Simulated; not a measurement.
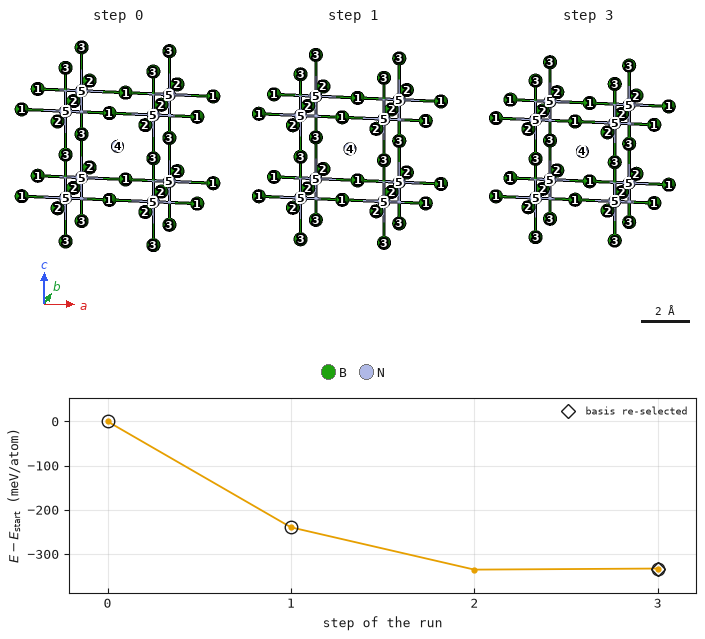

Frames of a relaxation of solid B3N2 (a generated structure, set up in Pm-3m) (coarse preliminary run), marked on the history of the run. The picture is a ball-and-stick view of the cell of the calculation, seen slightly off an axis.

Theory: DFT PBE, scalar-relativistic, plane waves, PAW.

Input file:
```yaml
crystal:
  lattice:
    - [3.72146629, 0.0, 0.0]
    - [0.0, 3.72146629, 0.0]
    - [0.0, 0.0, 3.72146629]
  atoms:
    - { symbol: B, position: [0.5, 0.0, 0.0] }
    - { symbol: B, position: [0.0, 0.5, 0.0] }
    - { symbol: B, position: [0.0, 0.0, 0.5] }
    - { symbol: "N", position: [0.5, 0.5, 0.5] }
    - { symbol: "N", position: [0.0, 0.0, 0.0] }
basis:
  ecutwfc: 420
kpoints:
  mp_grid: { grid: [6, 6, 6] }
hamiltonian:
  xc: pbe
scf:
  occupations: { method: gaussian, width: 0.1 }
  lower_state_search: "off"
output:
  forces: true
  stress: true
  eigenvalues: true
relax:
  adjacent_minimum: "off"
  f_tol: 0.04
  max_steps: 70
  cell: { stress_tol: 0.4 }
```

Launched with:
```bash
dft run input.yaml --threads 1 --pin off --max-ram 2560MiB --backend cpu --events-out ev --progress --plain --runs-dir out
```

### What happens along the run?

Over 2 accepted moves (3 points after the start) the energy falls by 333 meV per atom. All forces vanish by symmetry, so only the cell relaxes. Pressure: −29.03 GPa at the start and −0.29 GPa at the end. At 1 point the geometry stayed and the basis and grid were re-selected for the new cell (energy shift of 2.5 meV per atom at most each time). No atom moves by more than 0.005 Å relative to the cell. Cell: a = b = c 3.721 → 3.355 Å (−9.8 %). Volume −26.7 %. Among the contacts that change: B1–N5 1.861 → 1.678 Å. The space group stays Pm-3m (No. 221). From step 0 to 1: volume −14.2 %, energy −239 meV per atom. From step 1 to 3: volume −14.6 %, energy −93.2 meV per atom.

Time and hardware: the PBE cell relaxation behind this (5 atoms in its input) needed 12 s on one thread of Intel Xeon at 2.5 GHz (Skylake/Cascade Lake), with a peak memory of 0.32 GiB. The host was shared, so the time is rough. The program was a development build.
